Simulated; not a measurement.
# NaY3: candidate structures, part 3 of 3

Aim: relax 2 candidate structures of NaY3 by the same steps and rank them by energy.

DFT PBE, scalar-relativistic, plane waves, PAW.

### Step 8. Full relaxation (candidate B)

input.yaml

```yaml
crystal:
  lattice:
    - [-2.4432285108, 2.4432285108, 5.4231119088]
    - [2.4432285108, -2.4432285108, 5.4231119088]
    - [2.4432285108, 2.4432285108, -5.4231119088]
  atoms:
    - { symbol: Na, position: [0.0, 0.0, 0.0] }
    - { symbol: "Y", position: [0.5, 0.5, 0.0] }
    - { symbol: "Y", position: [0.25, 0.75, 0.5] }
    - { symbol: "Y", position: [0.75, 0.25, 0.5] }
basis:
  ecutwfc: 420
kpoints:
  mp_grid: { grid: [14, 14, 14] }
hamiltonian:
  xc: pbe
scf:
  occupations: { method: gaussian, width: 0.1 }
output:
  forces: true
  stress: true
  eigenvalues: true
  write_density: true
  write_potential: true
  elf: true
  volumetric_format: npy
relax:
  adjacent_minimum: "off"
  f_tol: 0.01
  max_steps: 80
  cell: { stress_tol: 0.05 }
```

The run is started by

```
$ dft run input.yaml --threads 1 --pin off --max-ram 2560MiB --backend cpu --events-out ev --progress --plain --runs-dir out
```

What it wrote, shortened:

```text
Warning: RAYON_NUM_THREADS=1 ignored (pool sized by the plan → 1); use --threads N
[...]
Pseudopotentials: kind: paw
Pseudopotential: Na, paw, valence charge 9, recommended cutoff 420 eV (normal), Na.paw
Pseudopotential: Y, paw, valence charge 11, recommended cutoff 420 eV (normal), Y.paw
Functional definition: PBE
[...]
Crystal: 4 atoms, lattice volume = 129.490 Å³
[...]
  cell:  # Å, volume = 129.9210 Å³
    - [-2.446578666929011, 2.446578666929011, 5.426267014777871]
    - [2.446578666929011, -2.446578666929011, 5.426267014777871]
    - [2.446578666929011, 2.446578666929011, -5.426267014777871]
  atoms:
    - { symbol: Na, position: [-4.3822249054139855e-37, -1.3030352954338323e-37, -1.539594804990076e-36] }
    - { symbol: Y, position: [0.5000000000000001, 0.5000000000000001, -1.539594804990076e-36] }
    - { symbol: Y, position: [0.25000000000000006, 0.75, 0.5] }
    - { symbol: Y, position: [0.75, 0.25000000000000006, 0.5] }
```

It took 3.9 min on 1 thread of Intel Xeon Platinum 8259CL at 2.50GHz (Skylake/Cascade Lake), shared host; peak memory 0.93 GiB.

Step by step:

| step | E - E(step 1) (eV/cell) | largest force component (eV/Å) | pressure (GPa) | volume (Å³) |
| --- | --- | --- | --- | --- |
| 1 | 0.0000 | 0.0000 | 0.12 | 129.49 |
| 2 | -0.0002 | 0.0000 | 0.02 | 129.92 |
| 3 | -0.0002 | 0.0000 | 0.02 | 129.92 |

Step 1 is the start. Step 3 repeats the geometry before it on a plane-wave basis chosen anew for that cell, so its energy need not be comparable with the rows above.

Lengths and angles in the start's conventional setting:

|  | before | after | change |
| --- | --- | --- | --- |
| a (Å) | 4.886 | 4.893 | +0.1 % |
| b (Å) | 4.886 | 4.893 | +0.1 % |
| c (Å) | 10.846 | 10.853 | +0.1 % |
| volume (Å³/atom) | 32.37 | 32.48 | +0.3 % |
| shortest distance (Å) | 3.455 | 3.460 | +0.1 % |
| space group (0.01 Å) | I4/mmm | I4/mmm | same |

The run keeps the 16 symmetry operations of the start, so it could not have lowered the symmetry.

Axes a, b and c in the maps are those of this run's conventional cell (a, b, c = 4.893, 4.893, 10.853 Å).

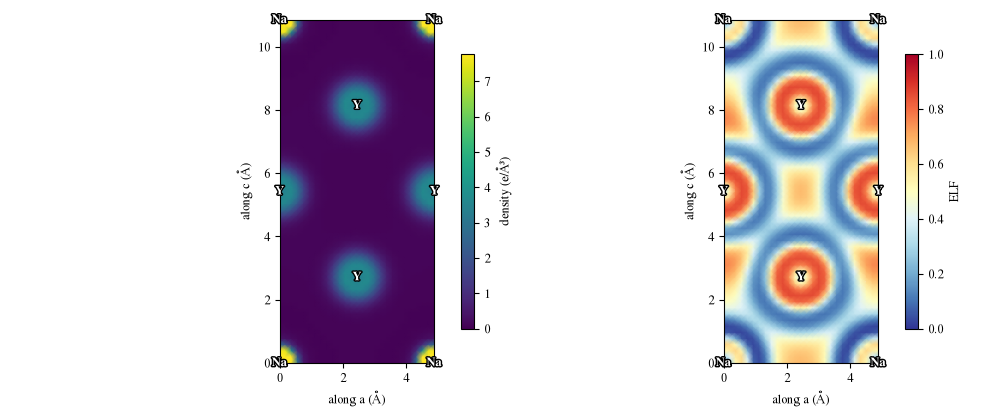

Density (left) and ELF (right) in a lattice plane of the grid's cell (edges 4.89 and 10.85 Å, at 0.000 of the third edge), which holds Na and Y. Only atoms in the plane are labelled; the density scale stops at 7.77 e/Å³. Both are smooth fields of the valence electrons: close to the nuclei they are not physical.

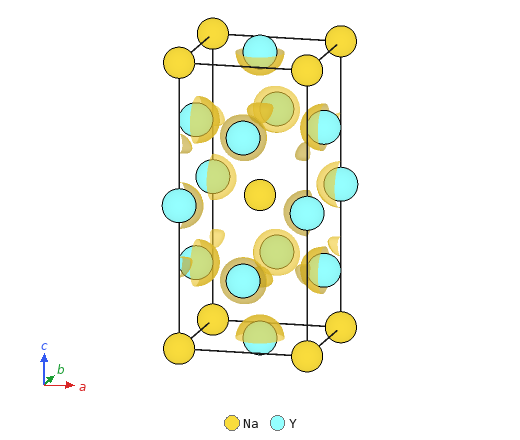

Surface of ELF = 0.70, drawn in one cell.

Outside the cores ELF peaks at 0.76 between the atoms, 2.3 Å from Y.

### Step 9. The same system, input altered

input.yaml

```yaml
crystal:
  lattice:
    - [-2.4465786669, 2.4465786669, 5.4262670148]
    - [2.4465786669, -2.4465786669, 5.4262670148]
    - [2.4465786669, 2.4465786669, -5.4262670148]
  atoms:
    - { symbol: Na, position: [0.0, 0.0, 0.0] }
    - { symbol: "Y", position: [0.5, 0.5, 0.0] }
    - { symbol: "Y", position: [0.25, 0.75, 0.5] }
    - { symbol: "Y", position: [0.75, 0.25, 0.5] }
basis:
  ecutwfc: 420
kpoints:
  mp_grid: { grid: [1, 1, 1] }
hamiltonian:
  xc: pbe
scf:
  occupations: { method: gaussian, width: 0.1 }
  max_iter: 60
output:
  forces: true
  eigenvalues: true
  stress: true
```

The run is started by

```
$ dft run input.yaml --threads 1 --pin off --max-ram 2560MiB --backend cpu --events-out ev --progress --plain --runs-dir out
```

What it wrote, shortened:

```text
Warning: RAYON_NUM_THREADS=1 ignored (pool sized by the plan → 1); use --threads N
[...]
[... 4 set-up lines as earlier in the session ...]
[...]
Crystal: 4 atoms, lattice volume = 129.921 Å³
[...]
--- Forces (eV/Å), atoms counted from 1 ---
  atom   1  Na     0.00000000     0.00000000    -0.00000000
  atom   2  Y     -0.00000000     0.00000000    -0.00000000
  atom   3  Y      0.00000000    -0.00000000    -0.00000000
  atom   4  Y      0.00000000    -0.00000000     0.00000000
[...]
--- Stress (GPa, compression-positive) ---
      -10.231653       0.000000       0.000000
        0.000000     -10.231653       0.000000
        0.000000       0.000000      -6.332033
  P = ⅓ Tr σ = -8.9318 GPa (-89.318 kbar)
--- Band table (eV) ---
[... band rows left out ...]
```

It took 2.1 s on 1 thread of Intel Xeon Platinum 8259CL at 2.50GHz (Skylake/Cascade Lake), shared host; peak memory 0.36 GiB.

### Step 10. Checking the result

The run converged and reported no error. That alone doesn't make the input a sound one.

The suspect setting: kpoints.mp_grid.grid is [1, 1, 1]. Band dispersion is ignored when only one k-point is used.

The way back: set kpoints.mp_grid.grid to [14, 14, 14].

```csv
run,ending,energy change,pressure (GPa),gap (eV),force (eV/Å),cycles,time
step 8,converged,0,0.0,0.00,0.00,-,3.9 min
altered,converged,-83.4 meV/atom,-8.9,0.14,0.00,10,2.1 s
```

Changing the k-point mesh moves the energy by -83.4 meV/atom, and the pressure goes from 0.0 to -8.9 GPa and the mesh shows a spacing of 0.14 eV at the Fermi level, which on a coarse mesh need not be a gap. Sampling errors of the energy have no fixed sign. A gap read on a mesh depends on which points the mesh holds, and a coarse mesh shifts the density too.

### Step 11. Ranking

This closing draws on all 3 parts.

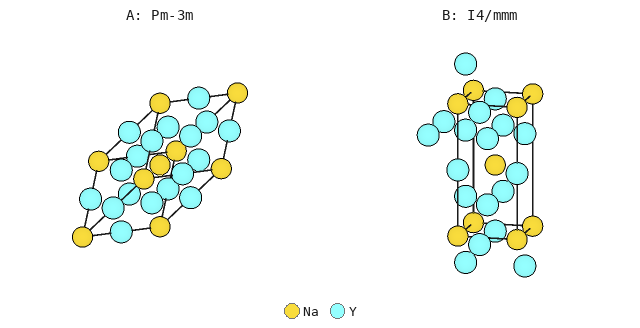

The relaxed structures, one cell each, at one scale.

Formation energies count from the elements, computed with the same settings in runs not shown here.

| candidate | start | space group at the end | atoms | volume (Å³/atom) | energy above the lowest (meV/atom) | gap on the mesh (eV) | formation energy (eV/atom) |
| --- | --- | --- | --- | --- | --- | --- | --- |
| B | TiAl3 (D0_22) type (I4/mmm, No. 139) | I4/mmm | 4 | 32.48 | 0.0 | 0.00 | +0.299 |
| A | Cu3Au (L1_2) type (Pm-3m, No. 221) | Pm-3m | 4 | 32.51 | 12.5 | 0.00 | +0.312 |

**Reading.** B (I4/mmm) is lowest, 12 meV/atom under A. Other structures, not tried here, may lie lower. The lowest formation energy here, +0.30 eV/atom, is positive, so the elements lie lower than the structures tried; another structure of the compound can lie lower.
